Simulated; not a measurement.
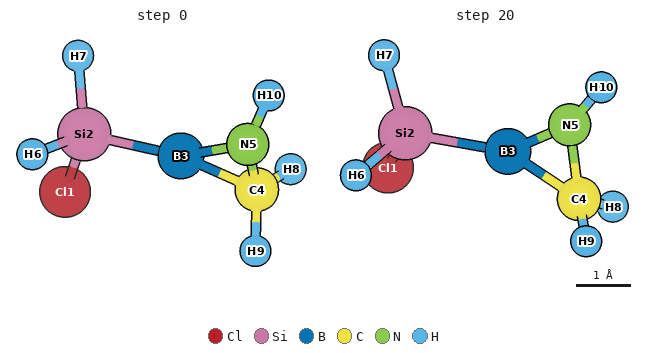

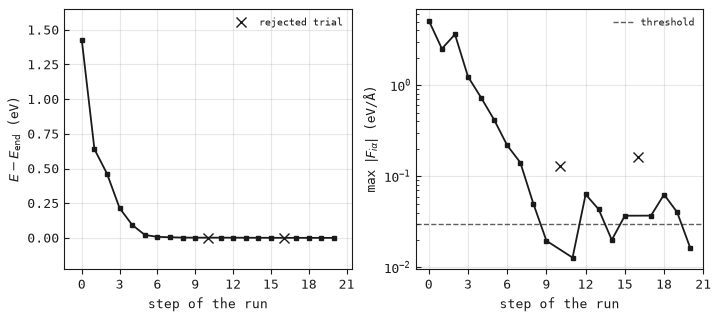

First and last geometry of a relaxation of CH₅BClNSi (coarse preliminary run), with the history of the run. The picture is a ball-and-stick view, seen at a tilt.

The start comes from a force field.

These are results of RKS PBE-D4/def2-SVP, not measurements. Set-up: force threshold 0.03 eV/Å; at most 200 steps.

### What do the curves and the structures tell?

It converged. H8 moves most after the best rigid fit: 0.70 Å. Largest moves by element: H 0.70 Å, N 0.65 Å, Cl 0.51 Å, C 0.17 Å, B 0.14 Å, Si 0.05 Å. Near-neighbour distances that change, for instance: B3–N5 1.602 → 1.359 Å, C4–N5 1.351 → 1.466 Å, Si2–B3 1.921 → 1.990 Å, C4–H9 1.177 → 1.108 Å. Among the angles between lasting bonds that change: B3–N5–H10 107.0° → 155.7°, C4–N5–H10 110.6° → 135.9°, B3–C4–N5 66.8° → 52.6°. Among other motions, torsion angles change about Si2–B3 by about 45°. Over 18 accepted moves (20 points after the start) the energy falls by 1.424 eV. Largest force component: 5.1 eV/Å at the start, 0.016 eV/Å at the end. The line search rejected the trial steps at points 10, 16 of the run, counted from 0. The forces were under the threshold at step 9 (counted from 0), but the run went on from there.

A run of the calculation behind this (10 atoms in its input) took 26 s (wall time) on 4 threads of Arm Neoverse V1. Command: `dft run in.yaml --threads 4 --pin off --events-out ev --progress --plain --max-ram 10444MiB`. The host was shared, so the time is rough. The program was a development build.
